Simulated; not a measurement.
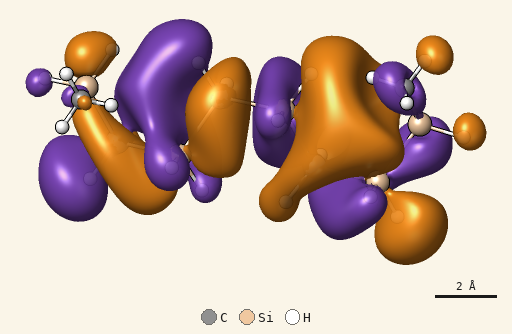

C2H22Si8 (SMILES C[SiH2][SiH2][SiH2][SiH2][SiH2][SiH2][SiH2][SiH2]C). The LUMO at ±0.03 Å⁻³ᐟ² (orange and purple are the two phases), seen at an oblique angle.

Geometry: PBE-D4/def2-SVP.

All numbers below come from RKS PBE0-D4/def2-TZVP.

```yaml
atoms:
  - { symbol: C, position_ang: [-5.2058, 0.7118, 1.6553] }
  - { symbol: Si, position_ang: [-5.6386, 0.2888, -0.1409] }
  - { symbol: Si, position_ang: [-4.1690, 1.3638, -1.6387] }
  - { symbol: Si, position_ang: [-2.1055, 0.2333, -1.6826] }
  - { symbol: Si, position_ang: [-1.1866, 0.0296, 0.4748] }
  - { symbol: Si, position_ang: [0.8941, -1.0606, 0.3571] }
  - { symbol: Si, position_ang: [2.3189, 0.0696, -1.1366] }
  - { symbol: Si, position_ang: [4.3509, -1.1051, -1.2962] }
  - { symbol: Si, position_ang: [5.2755, -1.2495, 0.8649] }
  - { symbol: C, position_ang: [5.4450, 0.4815, 1.6195] }
  - { symbol: H, position_ang: [-5.2718, 1.8047, 1.8266] }
  - { symbol: H, position_ang: [-4.1770, 0.3843, 1.9036] }
  - { symbol: H, position_ang: [-5.9068, 0.2084, 2.3509] }
  - { symbol: H, position_ang: [-7.0534, 0.7133, -0.4480] }
  - { symbol: H, position_ang: [-5.5535, -1.2000, -0.3671] }
  - { symbol: H, position_ang: [-3.9285, 2.7846, -1.1893] }
  - { symbol: H, position_ang: [-4.7489, 1.4096, -3.0312] }
  - { symbol: H, position_ang: [-2.2974, -1.1517, -2.2476] }
  - { symbol: H, position_ang: [-1.1146, 0.9576, -2.5588] }
  - { symbol: H, position_ang: [-1.0024, 1.4020, 1.0721] }
  - { symbol: H, position_ang: [-2.1389, -0.7346, 1.3614] }
  - { symbol: H, position_ang: [1.5441, -1.1439, 1.7159] }
  - { symbol: H, position_ang: [0.6753, -2.4664, -0.1422] }
  - { symbol: H, position_ang: [2.5692, 1.4585, -0.6025] }
  - { symbol: H, position_ang: [1.6375, 0.2040, -2.4745] }
  - { symbol: H, position_ang: [5.2924, -0.4008, -2.2426] }
  - { symbol: H, position_ang: [4.0673, -2.4788, -1.8491] }
  - { symbol: H, position_ang: [4.3662, -2.1032, 1.7123] }
  - { symbol: H, position_ang: [6.6198, -1.9316, 0.8066] }
  - { symbol: H, position_ang: [4.4575, 0.9807, 1.6911] }
  - { symbol: H, position_ang: [5.8784, 0.4225, 2.6382] }
  - { symbol: H, position_ang: [6.1067, 1.1177, 0.9976] }
```

Describe this orbital and give its energy.

Answer. It lies mainly on Si5 (about 15 %), Si6 (about 15 %), Si3 (about 10 %), Si4 (about 10 %), Si7 (about 10 %) and Si8 (about 10 %). Its energy is −0.71 eV.

The PBE0-D4/def2-TZVP single point behind this (32 atoms in its input) took 64 s of wall time on 6 threads of Intel Xeon at 2.5 GHz. The command was `dft run in.yaml --threads 6 --pin off --events-out ev --progress --plain --max-ram 7833MiB`. The host was shared with other jobs. The program was a development build.
